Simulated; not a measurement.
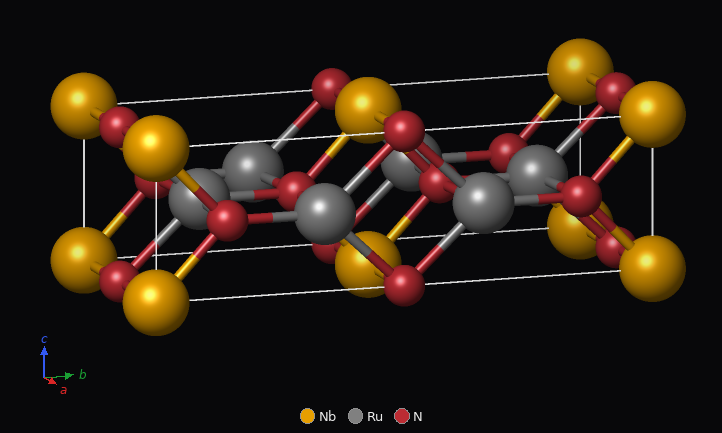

Ball-and-stick model, viewed slightly off an axis. The frame is the conventional unit cell; atoms at its boundary are shown with their periodic copies. Cell: a = 4.31 Å, b = 10.14 Å, c = 3.04 Å, α = 90.00°, β = 90.00°, γ = 90.00°.

Provenance: a structure type filled with these elements by a generator (whether the compound takes this form wasn't checked). Earlier steps of the study, as a rule a relaxation of our own, may have changed the cell and positions, so they can lie some per cent off the listed ones. It went into a calculation with the program.

Question: Give a description of the structure.

Answer: The stoichiometry is NbRu2N3. It is base-centred orthorhombic, space group Cmmm (No. 65). Cell content: 2 Nb, 4 Ru, 6 N, that is 2 formula units. Around each Nb lie six N in an octahedral arrangement at about 2.1 Å. Ru is linked to five N at about 2.0 to 2.2 Å. N takes two kinds of site: 2b with four Ru and two Nb in an octahedral arrangement (about 2.2 Å to Ru, 2.2 Å to Nb); 4j with three Ru and two Nb (about 2.0 to 2.2 Å to Ru, 2.1 Å to Nb). Not all metal-metal contacts are counted. The bonds build a three-dimensional framework.

Method: DFT PBE, scalar-relativistic, plane waves, PAW; an energy cutoff of 420 eV, k-points about 0.17 Å⁻¹ apart, Gaussian smearing of 0.1 eV, no spin polarisation.

Question: What is the electronic character?

Answer: A metal: bands cross the Fermi level.

Question: State the Bader charges by element.

Answer: Nb +2.18 e; Ru +0.85 e; N -1.29 e.

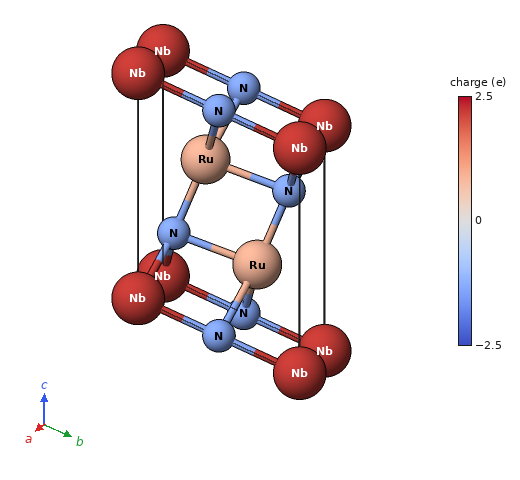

The atoms coloured by those charges. The run's cell of 6 atoms is drawn in a reduced setting, so axes and origin can differ from the first picture.

Question: Is the structure in equilibrium?

Answer: Yes. All forces vanish to within 0.01 eV/Å. The pressure is 0.0 GPa, close to zero.

Cost: the PBE single point behind this (6 atoms in its input) took 5 min of wall time on one thread of Intel Xeon at 2.5 GHz (Skylake/Cascade Lake), with a peak memory of 0.92 GiB. The command was `dft run input.yaml --threads 1 --pin off --max-ram 2560MiB --backend cpu --events-out ev --progress --plain --runs-dir out`. The host was shared, and the program was a development build.
